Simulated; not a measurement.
**Molecular dynamics of Si$_{2}$NH$_{8}$OF (part 1 of 4)**

Si$_{2}$NH$_{8}$OF, computed with RKS PBE/def2-SVP.

It belongs to a series of runs on one base structure; here: dynamics from the highest image of the converged band. Figures and captions count atoms from 1; the log counts them from 0 in places.

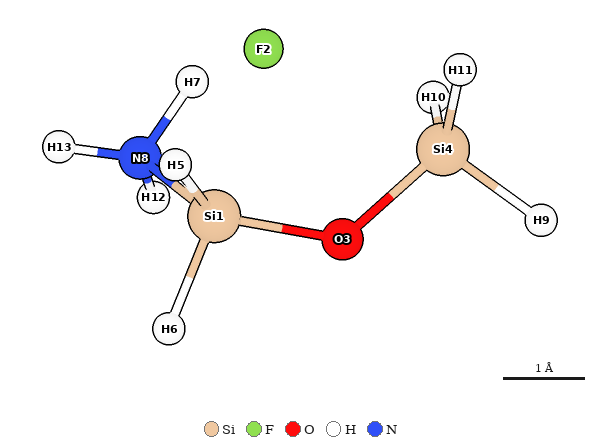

Figure 1. The input geometry (ball-and-stick view, seen at an oblique angle; atoms are numbered from 1 in the order of the input). Bond lengths as drawn: H–N 1.03 to 1.17 Å, H–Si 1.49 to 1.51 Å, N–Si 1.90 Å and O–Si 1.66 to 1.71 Å.

### Input file
```yaml
crystal:
  periodic: [false, false, false]
  atoms:
    - { symbol: Si, position_ang: [-0.163591, -0.596283, -1.060326] }
    - { symbol: F, position_ang: [0.893561, 1.134705, -0.170803] }
    - { symbol: O, position_ang: [-1.28571, -0.197288, 0.098631] }
    - { symbol: Si, position_ang: [-1.313838, 1.146887, 1.149635] }
    - { symbol: H, position_ang: [0.07866, 0.186585, -2.310509] }
    - { symbol: H, position_ang: [-0.662792, -1.949125, -1.510301] }
    - { symbol: H, position_ang: [1.571212, 0.031649, 0.010092] }
    - { symbol: "N", position_ang: [1.491372, -1.095659, -0.27763] }
    - { symbol: H, position_ang: [-2.671452, 1.028194, 1.795187] }
    - { symbol: H, position_ang: [-0.303511, 1.028672, 2.255161] }
    - { symbol: H, position_ang: [-1.25931, 2.471224, 0.452307] }
    - { symbol: H, position_ang: [1.411463, -1.764298, 0.500286] }
    - { symbol: H, position_ang: [2.214037, -1.425162, -0.931832] }
basis:
  gaussian: { orbitals: def2-SVP }
hamiltonian:
  xc: pbe
md:
  timestep: 0.5
  n_steps: 200
  ensemble: nve
  temperature: 100.0
  initial_velocities: maxwell_boltzmann
  seed: 9605
```

Machine: 2 threads of Intel Xeon (Granite Rapids), 16 GiB of memory available, shared host.

Run as:
```bash
dft run input.yaml --threads 2 --pin off --max-ram 3072MiB --backend cpu --events-out ev --progress --plain --runs-dir out
```

### What the program printed
```
Engine: dft, x86_64-unknown-linux-gnu
Functional definition: PBE
  parameter kappa = 0.804
  parameter beta = 0.06672455060314922
  exchange = pbe_x(kappa = kappa, mu = beta*pi^2/3)
  correlation = pbe_c(beta = beta)
1319 factors; their error is unknown
mean field evaluation 1: about -22106.6514 eV, gradient 7.6e1 eV
mean field evaluation 2: about -22073.9259 eV, gradient 1.5e2 eV
mean field evaluation 4: about -22116.8214 eV, gradient 1.1e1 eV
mean field evaluation 8: about -22117.0618 eV, gradient 2.4e-1 eV
mean field evaluation 16: about -22116.9705 eV, gradient 2.1e-4 eV
mean field -22116.97047419 eV, -812.7836735056 hartree, gradient 7.4e-5 eV, S^2 0.000000; 0 other end points of the search recorded, 0 dependent functions left out
the calculation of the forces begins
reference -22116.97051544 eV, -812.7836750212 hartree; 30, 30 occupied and 88, 88 virtual orbitals, 1319 factors
md step     0: t =     0.00 fs  T =   100.0 K  F+E_penalty+E_count = -22116.97047419 eV  E_kin = 0.142186 eV  conserved = -22116.82828819 eV  (27 SCF iters)
these checks for a lower state are left out or cut short: starts, cluster_reference, orbital_swaps, neighbouring_geometries, increment
1319 factors; their error is unknown
mean field -22116.96906342 eV, -812.7836216605 hartree, gradient 1.0e-5 eV, S^2 0.000000; 0 other end points of the search recorded, 0 dependent functions left out
the calculation of the forces begins
reference -22116.96910466 eV, -812.7836231763 hartree; 30, 30 occupied and 88, 88 virtual orbitals, 1319 factors
md step     1: t =     0.50 fs  T =    99.0 K  F+E_penalty+E_count = -22116.96906342 eV  E_kin = 0.140790 eV  conserved = -22116.82827365 eV  (33 SCF iters)
[... from here on the SCF iterations and repeated set-up lines of each step are left out, up to the last step ...]
md step     2: t =     1.00 fs  T =    96.1 K  F+E_penalty+E_count = -22116.96489485 eV  E_kin = 0.136661 eV  conserved = -22116.82823434 eV  (33 SCF iters)
md step     3: t =     1.50 fs  T =    91.7 K  F+E_penalty+E_count = -22116.95858623 eV  E_kin = 0.130405 eV  conserved = -22116.82818153 eV  (32 SCF iters)
md step     4: t =     2.00 fs  T =    86.4 K  F+E_penalty+E_count = -22116.95096945 eV  E_kin = 0.122838 eV  conserved = -22116.82813132 eV  (33 SCF iters)
md step     5: t =     2.50 fs  T =    80.7 K  F+E_penalty+E_count = -22116.94285180 eV  E_kin = 0.114758 eV  conserved = -22116.82809378 eV  (33 SCF iters)
md step     6: t =     3.00 fs  T =    75.1 K  F+E_penalty+E_count = -22116.93483092 eV  E_kin = 0.106756 eV  conserved = -22116.82807480 eV  (31 SCF iters)
md step     7: t =     3.50 fs  T =    69.7 K  F+E_penalty+E_count = -22116.92721319 eV  E_kin = 0.099142 eV  conserved = -22116.82807070 eV  (31 SCF iters)
md step     8: t =     4.00 fs  T =    64.7 K  F+E_penalty+E_count = -22116.92006733 eV  E_kin = 0.091994 eV  conserved = -22116.82807342 eV  (31 SCF iters)
md step     9: t =     4.50 fs  T =    60.0 K  F+E_penalty+E_count = -22116.91335485 eV  E_kin = 0.085281 eV  conserved = -22116.82807398 eV  (32 SCF iters)
md step    10: t =     5.00 fs  T =    55.6 K  F+E_penalty+E_count = -22116.90706681 eV  E_kin = 0.078999 eV  conserved = -22116.82806768 eV  (32 SCF iters)
md step    11: t =     5.50 fs  T =    51.5 K  F+E_penalty+E_count = -22116.90129893 eV  E_kin = 0.073244 eV  conserved = -22116.82805517 eV  (32 SCF iters)
md step    12: t =     6.00 fs  T =    48.0 K  F+E_penalty+E_count = -22116.89624232 eV  E_kin = 0.068201 eV  conserved = -22116.82804115 eV  (31 SCF iters)
md step    13: t =     6.50 fs  T =    45.1 K  F+E_penalty+E_count = -22116.89210713 eV  E_kin = 0.064075 eV  conserved = -22116.82803236 eV  (24 SCF iters)
md step    14: t =     7.00 fs  T =    42.9 K  F+E_penalty+E_count = -22116.88901965 eV  E_kin = 0.060985 eV  conserved = -22116.82803497 eV  (25 SCF iters)
md step    15: t =     7.50 fs  T =    41.4 K  F+E_penalty+E_count = -22116.88693721 eV  E_kin = 0.058887 eV  conserved = -22116.82804991 eV  (33 SCF iters)
md step    16: t =     8.00 fs  T =    40.5 K  F+E_penalty+E_count = -22116.88562601 eV  E_kin = 0.057551 eV  conserved = -22116.82807451 eV  (33 SCF iters)
md step    17: t =     8.50 fs  T =    39.8 K  F+E_penalty+E_count = -22116.88470828 eV  E_kin = 0.056608 eV  conserved = -22116.82810040 eV  (30 SCF iters)
md step    18: t =     9.00 fs  T =    39.1 K  F+E_penalty+E_count = -22116.88378070 eV  E_kin = 0.055662 eV  conserved = -22116.82811891 eV  (33 SCF iters)
md step    19: t =     9.50 fs  T =    38.3 K  F+E_penalty+E_count = -22116.88255719 eV  E_kin = 0.054435 eV  conserved = -22116.82812206 eV  (33 SCF iters)
md step    20: t =    10.00 fs  T =    37.2 K  F+E_penalty+E_count = -22116.88099062 eV  E_kin = 0.052884 eV  conserved = -22116.82810654 eV  (33 SCF iters)
md step    21: t =    10.50 fs  T =    36.0 K  F+E_penalty+E_count = -22116.87931657 eV  E_kin = 0.051239 eV  conserved = -22116.82807784 eV  (33 SCF iters)
md step    22: t =    11.00 fs  T =    35.1 K  F+E_penalty+E_count = -22116.87797968 eV  E_kin = 0.049933 eV  conserved = -22116.82804640 eV  (33 SCF iters)
md step    23: t =    11.50 fs  T =    34.8 K  F+E_penalty+E_count = -22116.87746495 eV  E_kin = 0.049439 eV  conserved = -22116.82802571 eV  (33 SCF iters)
md step    24: t =    12.00 fs  T =    35.2 K  F+E_penalty+E_count = -22116.87808975 eV  E_kin = 0.050064 eV  conserved = -22116.82802551 eV  (33 SCF iters)
md step    25: t =    12.50 fs  T =    36.4 K  F+E_penalty+E_count = -22116.87985254 eV  E_kin = 0.051805 eV  conserved = -22116.82804748 eV  (30 SCF iters)
md step    26: t =    13.00 fs  T =    38.2 K  F+E_penalty+E_count = -22116.88241008 eV  E_kin = 0.054326 eV  conserved = -22116.82808369 eV  (30 SCF iters)
md step    27: t =    13.50 fs  T =    40.1 K  F+E_penalty+E_count = -22116.88519921 eV  E_kin = 0.057079 eV  conserved = -22116.82812031 eV  (32 SCF iters)
md step    28: t =    14.00 fs  T =    41.8 K  F+E_penalty+E_count = -22116.88764761 eV  E_kin = 0.059504 eV  conserved = -22116.82814405 eV  (33 SCF iters)
md step    29: t =    14.50 fs  T =    43.1 K  F+E_penalty+E_count = -22116.88938055 eV  E_kin = 0.061232 eV  conserved = -22116.82814808 eV  (32 SCF iters)
md step    30: t =    15.00 fs  T =    43.7 K  F+E_penalty+E_count = -22116.89033711 eV  E_kin = 0.062205 eV  conserved = -22116.82813186 eV  (33 SCF iters)
md step    31: t =    15.50 fs  T =    44.1 K  F+E_penalty+E_count = -22116.89076698 eV  E_kin = 0.062664 eV  conserved = -22116.82810271 eV  (32 SCF iters)
md step    32: t =    16.00 fs  T =    44.3 K  F+E_penalty+E_count = -22116.89111586 eV  E_kin = 0.063043 eV  conserved = -22116.82807261 eV  (32 SCF iters)
md step    33: t =    16.50 fs  T =    44.9 K  F+E_penalty+E_count = -22116.89185201 eV  E_kin = 0.063801 eV  conserved = -22116.82805137 eV  (25 SCF iters)
md step    34: t =    17.00 fs  T =    45.9 K  F+E_penalty+E_count = -22116.89330895 eV  E_kin = 0.065262 eV  conserved = -22116.82804672 eV  (25 SCF iters)
md step    35: t =    17.50 fs  T =    47.5 K  F+E_penalty+E_count = -22116.89558344 eV  E_kin = 0.067528 eV  conserved = -22116.82805533 eV  (25 SCF iters)
md step    36: t =    18.00 fs  T =    49.6 K  F+E_penalty+E_count = -22116.89854527 eV  E_kin = 0.070472 eV  conserved = -22116.82807328 eV  (32 SCF iters)
md step    37: t =    18.50 fs  T =    51.9 K  F+E_penalty+E_count = -22116.90191834 eV  E_kin = 0.073826 eV  conserved = -22116.82809187 eV  (28 SCF iters)
md step    38: t =    19.00 fs  T =    54.4 K  F+E_penalty+E_count = -22116.90541795 eV  E_kin = 0.077315 eV  conserved = -22116.82810321 eV  (32 SCF iters)
md step    39: t =    19.50 fs  T =    56.8 K  F+E_penalty+E_count = -22116.90887236 eV  E_kin = 0.080769 eV  conserved = -22116.82810365 eV  (31 SCF iters)
md step    40: t =    20.00 fs  T =    59.2 K  F+E_penalty+E_count = -22116.91227321 eV  E_kin = 0.084176 eV  conserved = -22116.82809715 eV  (32 SCF iters)
md step    41: t =    20.50 fs  T =    61.6 K  F+E_penalty+E_count = -22116.91571932 eV  E_kin = 0.087627 eV  conserved = -22116.82809231 eV  (33 SCF iters)
md step    42: t =    21.00 fs  T =    64.1 K  F+E_penalty+E_count = -22116.91928065 eV  E_kin = 0.091182 eV  conserved = -22116.82809897 eV  (32 SCF iters)
md step    43: t =    21.50 fs  T =    66.6 K  F+E_penalty+E_count = -22116.92284700 eV  E_kin = 0.094725 eV  conserved = -22116.82812166 eV  (33 SCF iters)
md step    44: t =    22.00 fs  T =    68.9 K  F+E_penalty+E_count = -22116.92605375 eV  E_kin = 0.097896 eV  conserved = -22116.82815748 eV  (33 SCF iters)
md step    45: t =    22.50 fs  T =    70.4 K  F+E_penalty+E_count = -22116.92833526 eV  E_kin = 0.100140 eV  conserved = -22116.82819525 eV  (33 SCF iters)
md step    46: t =    23.00 fs  T =    70.9 K  F+E_penalty+E_count = -22116.92910055 eV  E_kin = 0.100879 eV  conserved = -22116.82822133 eV  (32 SCF iters)
md step    47: t =    23.50 fs  T =    70.1 K  F+E_penalty+E_count = -22116.92795123 eV  E_kin = 0.099728 eV  conserved = -22116.82822345 eV  (32 SCF iters)
md step    48: t =    24.00 fs  T =    68.0 K  F+E_penalty+E_count = -22116.92485533 eV  E_kin = 0.096656 eV  conserved = -22116.82819902 eV  (33 SCF iters)
md step    49: t =    24.50 fs  T =    64.7 K  F+E_penalty+E_count = -22116.92019552 eV  E_kin = 0.092042 eV  conserved = -22116.82815334 eV  (33 SCF iters)
md step    50: t =    25.00 fs  T =    60.9 K  F+E_penalty+E_count = -22116.91468661 eV  E_kin = 0.086589 eV  conserved = -22116.82809767 eV  (33 SCF iters)
md step    51: t =    25.50 fs  T =    57.1 K  F+E_penalty+E_count = -22116.90919637 eV  E_kin = 0.081150 eV  conserved = -22116.82804666 eV  (33 SCF iters)
md step    52: t =    26.00 fs  T =    53.8 K  F+E_penalty+E_count = -22116.90452828 eV  E_kin = 0.076517 eV  conserved = -22116.82801133 eV  (33 SCF iters)
md step    53: t =    26.50 fs  T =    51.5 K  F+E_penalty+E_count = -22116.90124174 eV  E_kin = 0.073244 eV  conserved = -22116.82799782 eV  (33 SCF iters)
md step    54: t =    27.00 fs  T =    50.3 K  F+E_penalty+E_count = -22116.89955263 eV  E_kin = 0.071547 eV  conserved = -22116.82800589 eV  (33 SCF iters)
md step    55: t =    27.50 fs  T =    50.2 K  F+E_penalty+E_count = -22116.89933826 eV  E_kin = 0.071309 eV  conserved = -22116.82802910 eV  (29 SCF iters)
md step    56: t =    28.00 fs  T =    50.8 K  F+E_penalty+E_count = -22116.90023776 eV  E_kin = 0.072180 eV  conserved = -22116.82805742 eV  (33 SCF iters)
md step    57: t =    28.50 fs  T =    51.9 K  F+E_penalty+E_count = -22116.90180982 eV  E_kin = 0.073729 eV  conserved = -22116.82808074 eV  (32 SCF iters)
md step    58: t =    29.00 fs  T =    53.2 K  F+E_penalty+E_count = -22116.90369073 eV  E_kin = 0.075598 eV  conserved = -22116.82809256 eV  (32 SCF iters)
md step    59: t =    29.50 fs  T =    54.6 K  F+E_penalty+E_count = -22116.90569435 eV  E_kin = 0.077602 eV  conserved = -22116.82809274 eV  (32 SCF iters)
md step    60: t =    30.00 fs  T =    56.1 K  F+E_penalty+E_count = -22116.90781352 eV  E_kin = 0.079726 eV  conserved = -22116.82808750 eV  (32 SCF iters)
md step    61: t =    30.50 fs  T =    57.7 K  F+E_penalty+E_count = -22116.91012392 eV  E_kin = 0.082039 eV  conserved = -22116.82808540 eV  (32 SCF iters)
md step    62: t =    31.00 fs  T =    59.5 K  F+E_penalty+E_count = -22116.91264410 eV  E_kin = 0.084549 eV  conserved = -22116.82809490 eV  (32 SCF iters)
md step    63: t =    31.50 fs  T =    61.3 K  F+E_penalty+E_count = -22116.91522059 eV  E_kin = 0.087104 eV  conserved = -22116.82811706 eV  (33 SCF iters)
md step    64: t =    32.00 fs  T =    62.9 K  F+E_penalty+E_count = -22116.91751292 eV  E_kin = 0.089368 eV  conserved = -22116.82814526 eV  (32 SCF iters)
md step    65: t =    32.50 fs  T =    63.9 K  F+E_penalty+E_count = -22116.91908968 eV  E_kin = 0.090920 eV  conserved = -22116.82816921 eV  (32 SCF iters)
md step    66: t =    33.00 fs  T =    64.3 K  F+E_penalty+E_count = -22116.91958629 eV  E_kin = 0.091407 eV  conserved = -22116.82817899 eV  (32 SCF iters)
md step    67: t =    33.50 fs  T =    63.8 K  F+E_penalty+E_count = -22116.91885007 eV  E_kin = 0.090679 eV  conserved = -22116.82817142 eV  (32 SCF iters)
md step    68: t =    34.00 fs  T =    62.5 K  F+E_penalty+E_count = -22116.91699752 eV  E_kin = 0.088848 eV  conserved = -22116.82814976 eV  (32 SCF iters)
md step    69: t =    34.50 fs  T =    60.7 K  F+E_penalty+E_count = -22116.91436538 eV  E_kin = 0.086243 eV  conserved = -22116.82812269 eV  (31 SCF iters)
md step    70: t =    35.00 fs  T =    58.6 K  F+E_penalty+E_count = -22116.91137640 eV  E_kin = 0.083276 eV  conserved = -22116.82810055 eV  (31 SCF iters)
md step    71: t =    35.50 fs  T =    56.5 K  F+E_penalty+E_count = -22116.90837653 eV  E_kin = 0.080285 eV  conserved = -22116.82809171 eV  (33 SCF iters)
md step    72: t =    36.00 fs  T =    54.4 K  F+E_penalty+E_count = -22116.90550517 eV  E_kin = 0.077406 eV  conserved = -22116.82809916 eV  (32 SCF iters)
md step    73: t =    36.50 fs  T =    52.4 K  F+E_penalty+E_count = -22116.90264708 eV  E_kin = 0.074528 eV  conserved = -22116.82811897 eV  (32 SCF iters)
md step    74: t =    37.00 fs  T =    50.2 K  F+E_penalty+E_count = -22116.89948799 eV  E_kin = 0.071345 eV  conserved = -22116.82814275 eV  (29 SCF iters)
md step    75: t =    37.50 fs  T =    47.5 K  F+E_penalty+E_count = -22116.89565525 eV  E_kin = 0.067496 eV  conserved = -22116.82815927 eV  (32 SCF iters)
md step    76: t =    38.00 fs  T =    44.1 K  F+E_penalty+E_count = -22116.89090202 eV  E_kin = 0.062745 eV  conserved = -22116.82815736 eV  (32 SCF iters)
md step    77: t =    38.50 fs  T =    40.2 K  F+E_penalty+E_count = -22116.88527243 eV  E_kin = 0.057140 eV  conserved = -22116.82813231 eV  (32 SCF iters)
md step    78: t =    39.00 fs  T =    35.9 K  F+E_penalty+E_count = -22116.87917385 eV  E_kin = 0.051086 eV  conserved = -22116.82808819 eV  (32 SCF iters)
md step    79: t =    39.50 fs  T =    31.8 K  F+E_penalty+E_count = -22116.87331365 eV  E_kin = 0.045278 eV  conserved = -22116.82803551 eV  (32 SCF iters)
md step    80: t =    40.00 fs  T =    28.5 K  F+E_penalty+E_count = -22116.86851549 eV  E_kin = 0.040524 eV  conserved = -22116.82799112 eV  (24 SCF iters)
md step    81: t =    40.50 fs  T =    26.4 K  F+E_penalty+E_count = -22116.86546956 eV  E_kin = 0.037501 eV  conserved = -22116.82796873 eV  (24 SCF iters)
md step    82: t =    41.00 fs  T =    25.7 K  F+E_penalty+E_count = -22116.86453016 eV  E_kin = 0.036558 eV  conserved = -22116.82797208 eV  (24 SCF iters)
md step    83: t =    41.50 fs  T =    26.5 K  F+E_penalty+E_count = -22116.86564993 eV  E_kin = 0.037654 eV  conserved = -22116.82799552 eV  (24 SCF iters)
md step    84: t =    42.00 fs  T =    28.4 K  F+E_penalty+E_count = -22116.86846609 eV  E_kin = 0.040439 eV  conserved = -22116.82802710 eV  (25 SCF iters)
md step    85: t =    42.50 fs  T =    31.2 K  F+E_penalty+E_count = -22116.87248435 eV  E_kin = 0.044429 eV  conserved = -22116.82805503 eV  (25 SCF iters)
md step    86: t =    43.00 fs  T =    34.6 K  F+E_penalty+E_count = -22116.87726191 eV  E_kin = 0.049189 eV  conserved = -22116.82807307 eV  (24 SCF iters)
md step    87: t =    43.50 fs  T =    38.3 K  F+E_penalty+E_count = -22116.88250754 eV  E_kin = 0.054426 eV  conserved = -22116.82808178 eV  (32 SCF iters)
md step    88: t =    44.00 fs  T =    42.2 K  F+E_penalty+E_count = -22116.88807435 eV  E_kin = 0.059987 eV  conserved = -22116.82808694 eV  (32 SCF iters)
md step    89: t =    44.50 fs  T =    46.3 K  F+E_penalty+E_count = -22116.89387335 eV  E_kin = 0.065778 eV  conserved = -22116.82809515 eV  (32 SCF iters)
md step    90: t =    45.00 fs  T =    50.4 K  F+E_penalty+E_count = -22116.89976948 eV  E_kin = 0.071659 eV  conserved = -22116.82811069 eV  (32 SCF iters)
md step    91: t =    45.50 fs  T =    54.4 K  F+E_penalty+E_count = -22116.90551482 eV  E_kin = 0.077382 eV  conserved = -22116.82813323 eV  (32 SCF iters)
md step    92: t =    46.00 fs  T =    58.1 K  F+E_penalty+E_count = -22116.91075213 eV  E_kin = 0.082594 eV  conserved = -22116.82815811 eV  (32 SCF iters)
md step    93: t =    46.50 fs  T =    61.1 K  F+E_penalty+E_count = -22116.91508837 eV  E_kin = 0.086911 eV  conserved = -22116.82817781 eV  (33 SCF iters)
md step    94: t =    47.00 fs  T =    63.3 K  F+E_penalty+E_count = -22116.91821424 eV  E_kin = 0.090029 eV  conserved = -22116.82818563 eV  (30 SCF iters)
md step    95: t =    47.50 fs  T =    64.6 K  F+E_penalty+E_count = -22116.92002280 eV  E_kin = 0.091848 eV  conserved = -22116.82817470 eV  (33 SCF iters)
md step    96: t =    48.00 fs  T =    65.1 K  F+E_penalty+E_count = -22116.92069406 eV  E_kin = 0.092549 eV  conserved = -22116.82814514 eV  (33 SCF iters)
md step    97: t =    48.50 fs  T =    65.1 K  F+E_penalty+E_count = -22116.92069172 eV  E_kin = 0.092588 eV  conserved = -22116.82810387 eV  (33 SCF iters)
md step    98: t =    49.00 fs  T =    65.1 K  F+E_penalty+E_count = -22116.92066098 eV  E_kin = 0.092599 eV  conserved = -22116.82806232 eV  (32 SCF iters)
md step    99: t =    49.50 fs  T =    65.6 K  F+E_penalty+E_count = -22116.92124856 eV  E_kin = 0.093215 eV  conserved = -22116.82803366 eV  (33 SCF iters)
md step   100: t =    50.00 fs  T =    66.7 K  F+E_penalty+E_count = -22116.92289981 eV  E_kin = 0.094873 eV  conserved = -22116.82802726 eV  (33 SCF iters)
md step   101: t =    50.50 fs  T =    68.7 K  F+E_penalty+E_count = -22116.92571530 eV  E_kin = 0.097671 eV  conserved = -22116.82804439 eV  (33 SCF iters)
md step   102: t =    51.00 fs  T =    71.3 K  F+E_penalty+E_count = -22116.92943009 eV  E_kin = 0.101352 eV  conserved = -22116.82807784 eV  (32 SCF iters)
md step   103: t =    51.50 fs  T =    74.1 K  F+E_penalty+E_count = -22116.93352535 eV  E_kin = 0.105410 eV  conserved = -22116.82811506 eV  (32 SCF iters)
md step   104: t =    52.00 fs  T =    76.9 K  F+E_penalty+E_count = -22116.93742074 eV  E_kin = 0.109278 eV  conserved = -22116.82814270 eV  (32 SCF iters)
```

Time and hardware: the PBE/def2-SVP dynamics run behind this (13 atoms in its input) took 4.4 min of wall time on 2 threads of Intel Xeon 6975P-C (Granite Rapids). The machine was shared, and the program was a development build.
